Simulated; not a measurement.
**AlH+ (doublet): trial inputs and their diagnosis at distance Al1–H2 = 2.253 Å**

2 inputs are run for AlH+ (doublet) as typed; the log has to tell whether the result can be used and what must change.

The runs use an electronic-structure code, Gaussian basis; the settings change from run to run.

27 further runs of the same task are left out: 4 for a known fault of the program, 17 that didn't finish, 6 set aside as unsound or not needed.

## (1) What is computed

The geometry derives from a PBE0/def2-TZVP stationary point (not a proven minimum). One bond is set to the value named and the two fragments are kept rigid.

2 atoms, charge 1, spin multiplicity 2.

Atoms are counted from 1 here; the program's logs count them from 0.

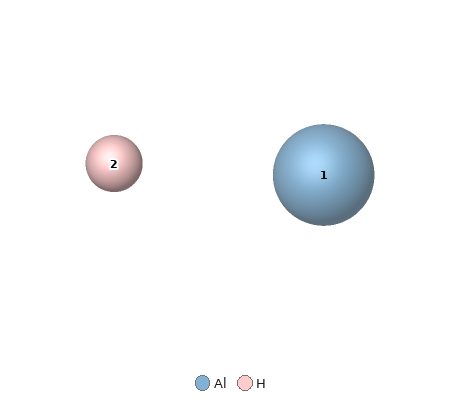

The structure; aluminium light blue, hydrogen pink; atoms are numbered from 1 in the order of the file.

## (2) Input 1

in.yaml reads:

```yaml
crystal:
  periodic: [false, false, false]
  atoms:
    - {symbol: Al, position_ang: [0.000000, 0.000000, 0.000000]}
    - {symbol: H, position_ang: [0.000000, 0.000000, 2.253000]}
basis:
  gaussian: {orbitals: "6-31G*"}
total_charge: 1
magnetization: {spin_polarized: false, initial_magnetization: 1}
correlation: {method: fic_mrcisd_q, electrons: all, active_space: {window: {electrons: 3, orbitals: 3}, places: [1, 2]}}
```

The run is started by

```sh
dft run in.yaml --threads 1 --pin off --events-out ev --progress --plain --max-ram 2393MiB
```

Log:

```text
Error: invalid value for `correlation.active_space`: name one of window, places and ras
```

Wall time 0.03 s (1 thread of Arm Neoverse V2, shared host).

**Diagnosis.** The run was refused. The active space is defined twice. Cure: keep one definition.

## (3) Input 2

in.yaml reads:

```yaml
crystal:
  periodic: [false, false, false]
  atoms:
    - {symbol: Al, position_ang: [0.000000, 0.000000, 0.000000]}
    - {symbol: H, position_ang: [0.000000, 0.000000, 2.253000]}
basis:
  gaussian: {orbitals: "6-31G*"}
total_charge: 1
magnetization: {spin_polarized: false, initial_magnetization: 1}
hamiltonian: {xc: r2scan}
correlation: {method: sc_nevpt2, electrons: all, active_space: {window: {electrons: 3, orbitals: 3}}}
scf: {lower_state_search: light}
```

The command is unchanged.

Log:

```text
Error: invalid value for `correlation.active_space`: it starts from restricted Hartree–Fock orbitals; set hamiltonian.xc: hf without magnetization.spin_polarized
```

It took 0.03 s on 1 thread of Arm Neoverse V2, shared host.

Diagnosis: The run was refused. An active space is asked on a functional's orbitals. Fix: start from Hartree-Fock.

## (4) How the runs ended

```tsv
input	level	ended	cause	time
1	MRCISD+Q(3,3)/6-31G*	refused	the active space is defined twice	0.03 s
2	NEVPT2(3,3)/6-31G*	refused	an active space is asked on a functional's orbitals	0.03 s
```

2 refused.
